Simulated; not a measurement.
**What a change does: single-point calculation on Si$_{5}$C**

System: Si$_{5}$C (12 atoms in the cell).
Method of run A: DFT PBE, scalar-relativistic, plane waves, PAW, spin-polarised.

The structure was made by a generator, so it may or may not be a known phase. Text and figures count atoms from 1; the logs count them from 0 in places.

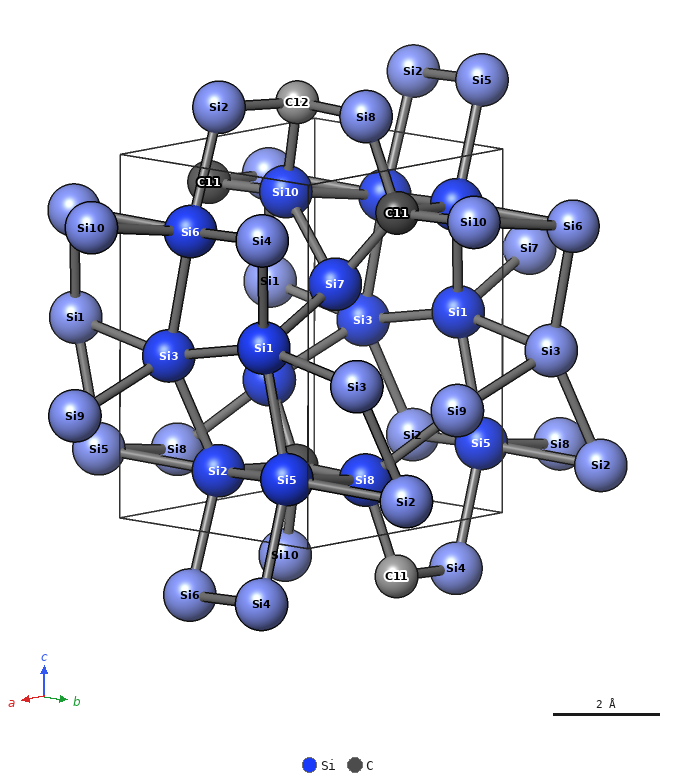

Fig. 1: The structure (ball-and-stick view of the cell of the calculation, seen at an oblique angle; neighbours outside the cell are drawn fainter; atoms are numbered from 1 in the order of the input).

**Input file, run A**
```yaml
crystal:
  lattice:
    - [5.3672609458, 0.0, 0.0]
    - [0.0, 4.8731016169, 0.0]
    - [-0.0180074844, 0.0, 6.973353753]
  atoms:
    - { symbol: Si, position: [0.9977115109, 0.7619135753, 0.5318244124] }
    - { symbol: Si, position: [0.8697445636, 0.3893122718, 0.1497021809] }
    - { symbol: Si, position: [0.0022884891, 0.2619135753, 0.4681755876] }
    - { symbol: Si, position: [0.1302554364, 0.8893122718, 0.8502978191] }
    - { symbol: Si, position: [0.9926997236, 0.8809062504, 0.1792364186] }
    - { symbol: Si, position: [0.0073002764, 0.3809062504, 0.8207635814] }
    - { symbol: Si, position: [0.572665407, 0.7022861854, 0.6597156551] }
    - { symbol: Si, position: [0.535892723, 0.8262297742, 0.1279633855] }
    - { symbol: Si, position: [0.427334593, 0.2022861854, 0.3402843449] }
    - { symbol: Si, position: [0.464107277, 0.3262297742, 0.8720366145] }
    - { symbol: C, position: [0.4841240033, 0.9392562513, 0.8674573218], spin: 1.0 }
    - { symbol: C, position: [0.5158759967, 0.4392562513, 0.1325426782], spin: 1.0 }
basis:
  ecutwfc: 420
kpoints:
  mp_grid: { grid: [4, 4, 4] }
hamiltonian:
  xc: pbe
scf:
  occupations: { method: gaussian, width: 0.1 }
  lower_state_search: "off"
output:
  forces: true
  stress: true
  eigenvalues: true
  populations: true
magnetization:
  spin_polarized: true
```

Command:
```bash
dft run input.yaml --threads 1 --pin off --max-ram 2560MiB --backend cpu --events-out ev --progress --plain --runs-dir out
```

Hardware: 1 thread of AMD EPYC (Zen 5), 24 GiB of memory available, shared host.

**Output, shortened to warnings, some set-up lines, iterations and results (run A)**
```
WARN: the starting moments were not kept: the SCF closed with an absolute magnetisation of 1.3e-5 μB, where they sum to 2 μB in size (2 sites). That is at most 0.1 of that sum. Measured as dr2_m measures the in/out step, that magnetisation stands 6.8e-12 eV from none, at or under the dr2_threshold of 1.0e-7 eV: it is no larger than a step whose dr2_m would equal this threshold. The system may …
Basis set: ecut = 420 eV, 3547 PW (Γ), exchange–correlation on 72×72×96 points (8 copies of the dense FFT grid, shifted against one another)
Symmetry: 2 space group operations
k-points: 30 of 64 (time reversal used)
Initial density: superposition of atomic densities (chi_scale 0.1, normalization cell, long waves kept (reshape's long-wave potential 0.17 eV rms))
[...]
SCF iter   1: F=—  HF=-6857.156328 eV  |F-HF|=—  |Δ(HF+E_count)|=         —  Δρ=4.51e-2 (↑2.50e-2 ↓4.51e-2)  dr2=1.05e1  dr2_m=4.25e-1  M=0.132 μB ∫|m|=0.503 μB  β_m=0.30  …
SCF iter   2: F=—  HF=-6855.737651 eV  |F-HF|=—  |Δ(HF+E_count)|=    1.42e0  Δρ=2.86e-2 (↑1.68e-2 ↓2.86e-2)  dr2=3.91e0  dr2_m=2.29e-1  M=0.115 μB ∫|m|=0.392 μB  β_m=0.30  …
SCF iter   3: F=—  HF=-6855.013122 eV  |F-HF|=—  |Δ(HF+E_count)|=   7.25e-1  Δρ=1.35e-2 (↑1.35e-2 ↓1.03e-2)  dr2=4.50e-1  dr2_m=1.33e-1  M=0.118 μB ∫|m|=0.314 μB  β_m=0.30  …
SCF iter   4: F=—  HF=-6854.992672 eV  |F-HF|=—  |Δ(HF+E_count)|=   2.04e-2  Δρ=7.04e-3 (↑6.73e-3 ↓7.04e-3)  dr2=2.67e-2  dr2_m=7.49e-2  M=0.094 μB ∫|m|=0.254 μB  β_m=0.30  …
SCF iter   5: F=—  HF=-6855.024106 eV  |F-HF|=—  |Δ(HF+E_count)|=   3.14e-2  Δρ=5.36e-3 (↑5.14e-3 ↓5.36e-3)  dr2=9.97e-3  dr2_m=4.41e-2  M=0.072 μB ∫|m|=0.204 μB  β_m=0.30  …
[... 5 lines ...]
SCF iter  11: F=—  HF=-6855.068533 eV  |F-HF|=—  |Δ(HF+E_count)|=   8.67e-6  Δρ=7.01e-6 (↑6.83e-6 ↓7.01e-6)  dr2=3.96e-7  dr2_m=2.18e-8  M=0.000 μB ∫|m|=0.001 μB  β_m=0.90  …
SCF iter  12: F=-6855.068533 eV  HF=-6855.068533 eV  |F-HF|=1.87e-9  |Δ(HF+E_count)|=   8.20e-8  Δρ=3.12e-6 (↑3.12e-6 ↓2.75e-6)  dr2=8.28e-8  dr2_m=4.92e-9  M=0.000 μB …
SCF iter  13: F=-6855.068533 eV  HF=-6855.068533 eV  |F-HF|=2.70e-9  |Δ(HF+E_count)|=   2.76e-8  Δρ=8.88e-7 (↑8.88e-7 ↓8.52e-7)  dr2=1.08e-8  dr2_m=4.34e-10  M=0.000 μB …
SCF iter  14: F=-6855.068533 eV  HF=-6855.068533 eV  |F-HF|=3.00e-11  |Δ(HF+E_count)|=   2.17e-9  Δρ=1.83e-7 (↑1.83e-7 ↓1.69e-7)  dr2=2.69e-10  dr2_m=2.25e-11  M=-0.000 μB …
SCF 1 converged in 14 iterations: F = -6855.068533 eV  dr2 = 2.69e-10
SCF converged after 14 iterations
Magnetization: -0.0000 μB (24.0000 up, 24.0000 down)
Absolute magnetization: 0.0000 μB (∫|ρ↑−ρ↓|, with the PAW one-centre terms)
Spin contamination: 0.0000 ħ² per cell (⟨S²⟩ above its minimum at these occupations)
Per-site moments (μB) at R_I (Å): [(-2.440423060252397e-7, 0.9947548357561564), (1.1604380970195902e-7, 0.7912841138755125), (-2.440423060765114e-7, 0.9947548357561564), (1.1604380967976727e-7, 0.7912841138755126), (-6.393161046813707e-7, 0.99489364027631), (-6.393161046054505e-7, …
Free energy (F): -6855.068533 eV
Harris-Foulkes:  -6855.068533 eV  (|F-HF|=3.00e-11)
Internal energy: -6855.044054 eV  (E = F + TS)
E sigma→0 (E₀):  -6855.056294 eV
Entropy (-TS):   -0.024478 eV (-2.040 meV/atom)
Fermi energy:    8.618766 eV
--- Per-component energies (eV) ---
  E_band       = 126.755574
  E_kinetic    = 588.421694
  E_local      = -484.779658  (includes V_loc(G=0)·N_el)
  E_nonlocal   = 308.881949
  E_hartree    = 170.674709
  E_xc         = -652.338826
  E_vxc        = -592.445531  (∫ρ·V_xc dr)
  E_paw        = -5322.721996  (= ΣΔE_a)
  E_vpaw       = -34.672211  (= ΣTr[D̂ρ^β])
  E_aug_tail   = 0.000080  (compensation charges beyond the density's cutoff)
  E_ewald      = -1463.182006
  E_smearing   = -0.024478  (= −TS)
  E_closure    = -0.000000  (closes the sum)
  Σ components = -6855.068533   (vs F -6855.068533, Δ=0.00e0)
--- Forces (eV/Å), atoms counted from 1 ---
  atom   1  Si    -0.03761272     0.03885169     0.05350993
  atom   2  Si     0.09170354     0.01326689    -0.06965021
  atom   3  Si     0.03761272     0.03885169    -0.05350993
  atom   4  Si    -0.09170354     0.01326689     0.06965021
  atom   5  Si    -0.03393197    -0.03868779    -0.06744232
  atom   6  Si     0.03393197    -0.03868779     0.06744232
  atom   7  Si     0.02542008     0.02224486     0.04464380
  atom   8  Si     0.03452557    -0.03380559    -0.02593048
  atom   9  Si    -0.02542008     0.02224486    -0.04464380
  atom  10  Si    -0.03452557    -0.03380559     0.02593048
  atom  11  C      0.09356889    -0.00187114    -0.00746903
  atom  12  C     -0.09356889    -0.00187114     0.00746903
  max |Σ_I F_I| component: 2.13e-6 eV/Å
--- Stress (GPa, compression-positive) ---
        0.366254       0.000000       0.209621
        0.000000      -0.762549       0.000000
        0.209621       0.000000       0.739201
  P = ⅓ Tr σ = 0.1143 GPa (1.143 kbar)
--- Löwdin populations: 12 sites ---
[...]
```

The input of run B differs as follows (lines with − go, lines with + come):
```diff
-    - { symbol: C, position: [0.4841240033, 0.9392562513, 0.8674573218], spin: 1.0 }
-    - { symbol: C, position: [0.5158759967, 0.4392562513, 0.1325426782], spin: 1.0 }
+    - { symbol: C, position: [0.4841240033, 0.9392562513, 0.8674573218] }
+    - { symbol: C, position: [0.5158759967, 0.4392562513, 0.1325426782] }
-  populations: true
-magnetization:
-  spin_polarized: true
```

Predict how the results change.

The energy is the same within 0.01 meV per atom. The SCF takes 7 iterations against 14. On the same kind of shared host run B took about 0.25 times as long. The two runs start from different initial densities, which also moves the count.

**Output, shortened to warnings, some set-up lines, iterations and results (run B)**
```
Basis set: ecut = 420 eV, 3547 PW (Γ), exchange–correlation on 72×72×96 points (8 copies of the dense FFT grid, shifted against one another)
Symmetry: 2 space group operations
k-points: 30 of 64 (time reversal used)
Initial density: superposition of atomic densities (neutral atoms: chi_scale 0, normalization atom), corrected by the library's trained network
[...]
SCF iter   1: F=—  HF=-6855.067998 eV  |F-HF|=—  |Δ(HF+E_count)|=         —  Δρ=3.22e-3  dr2=2.01e-2  ethr=1.77e-3  ⟨swp⟩=7.2  Hψ=5874  notcnv=0  defer=9
SCF iter   2: F=—  HF=-6855.068720 eV  |F-HF|=—  |Δ(HF+E_count)|=   7.22e-4  Δρ=1.88e-3  dr2=6.72e-3  ethr=4.18e-5  ⟨swp⟩=2.4  Hψ=1561  notcnv=0  defer=12
SCF iter   3: F=—  HF=-6855.068586 eV  |F-HF|=—  |Δ(HF+E_count)|=   1.34e-4  Δρ=2.24e-4  dr2=1.48e-4  ethr=1.40e-5  ⟨swp⟩=2.9  Hψ=1672  notcnv=0  defer=12
SCF iter   4: F=—  HF=-6855.068579 eV  |F-HF|=—  |Δ(HF+E_count)|=   7.19e-6  Δρ=9.30e-5  dr2=2.36e-5  ethr=3.08e-7  ⟨swp⟩=2.0  Hψ=1429  notcnv=0  defer=12
SCF iter   5: F=—  HF=-6855.068532 eV  |F-HF|=—  |Δ(HF+E_count)|=   4.64e-5  Δρ=2.10e-5  dr2=1.20e-6  ethr=4.92e-8  ⟨swp⟩=2.7  Hψ=1692  notcnv=0  defer=12
SCF iter   6: F=—  HF=-6855.068533 eV  |F-HF|=—  |Δ(HF+E_count)|=   1.67e-7  Δρ=9.24e-6  dr2=1.88e-7  ethr=2.50e-9  ⟨swp⟩=2.0  Hψ=1635  notcnv=0  defer=12
SCF iter   7: F=-6855.068533 eV  HF=-6855.068533 eV  |F-HF|=4.55e-10  |Δ(HF+E_count)|=   5.58e-9  Δρ=2.28e-6  dr2=1.34e-8  ethr=2.08e-10  ⟨swp⟩=10.2  Hψ=4962  notcnv=0
SCF 1 converged in 7 iterations: F = -6855.068533 eV  dr2 = 1.34e-8
SCF converged after 7 iterations
Free energy (F): -6855.068533 eV
Harris-Foulkes:  -6855.068533 eV  (|F-HF|=4.55e-10)
Internal energy: -6855.044055 eV  (E = F + TS)
E sigma→0 (E₀):  -6855.056294 eV
Entropy (-TS):   -0.024478 eV (-2.040 meV/atom)
Fermi energy:    8.618776 eV
--- Per-component energies (eV) ---
  E_band       = 126.755702
  E_kinetic    = 588.422078
  E_local      = -484.780851  (includes V_loc(G=0)·N_el)
  E_nonlocal   = 308.881814
  E_hartree    = 170.675721
  E_xc         = -652.338881
  E_vxc        = -592.445613  (∫ρ·V_xc dr)
  E_paw        = -5322.722010  (= ΣΔE_a)
  E_vpaw       = -34.672200  (= ΣTr[D̂ρ^β])
  E_aug_tail   = 0.000080  (compensation charges beyond the density's cutoff)
  E_ewald      = -1463.182006
  E_smearing   = -0.024478  (= −TS)
  E_closure    = -0.000000  (closes the sum)
  Σ components = -6855.068533   (vs F -6855.068533, Δ=0.00e0)
--- Forces (eV/Å), atoms counted from 1 ---
  atom   1  Si    -0.03760486     0.03885479     0.05351236
  atom   2  Si     0.09169056     0.01327577    -0.06965747
  atom   3  Si     0.03760486     0.03885479    -0.05351236
  atom   4  Si    -0.09169056     0.01327577     0.06965747
  atom   5  Si    -0.03392944    -0.03869312    -0.06745539
  atom   6  Si     0.03392944    -0.03869312     0.06745539
  atom   7  Si     0.02541645     0.02225340     0.04465494
  atom   8  Si     0.03453047    -0.03382109    -0.02594863
  atom   9  Si    -0.02541645     0.02225340    -0.04465494
  atom  10  Si    -0.03453047    -0.03382109     0.02594863
  atom  11  C      0.09355587    -0.00186729    -0.00748171
  atom  12  C     -0.09355587    -0.00186729     0.00748171
  max |Σ_I F_I| component: 4.92e-6 eV/Å
--- Stress (GPa, compression-positive) ---
        0.366152       0.000000       0.209636
        0.000000      -0.762654       0.000000
        0.209637       0.000000       0.739163
  P = ⅓ Tr σ = 0.1142 GPa (1.142 kbar)
```

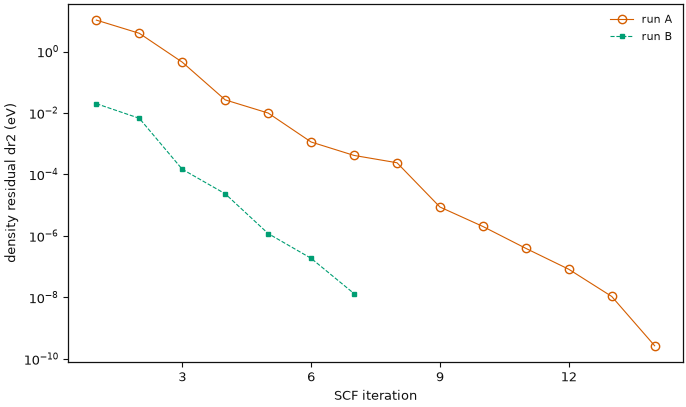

Fig. 2: Convergence of the two runs: density residual dr2 against the SCF iteration. Run A takes 14 iterations in all, and run B takes 7.

**The two runs side by side**

```tsv
quantity	run A	run B
outcome	converged	converged
free energy per atom (eV)	−571.2557	−571.2557
energy per atom, smearing taken to zero (eV)	−571.2547	−571.2547
gap on the mesh (eV)	0.00	0.00
net moment of the cell (μB)	0.00	–
absolute moment of the cell (μB)	0.00	–
pressure (GPa)	0.11	0.11
largest force (eV/Å)	0.116	0.116
SCF iterations	14	7
irreducible k-points	30	30
plane waves at Γ	3547	3547
wall time (shared host)	20 s	5.1 s
```

For run A: Warnings: some starting moments were not kept.
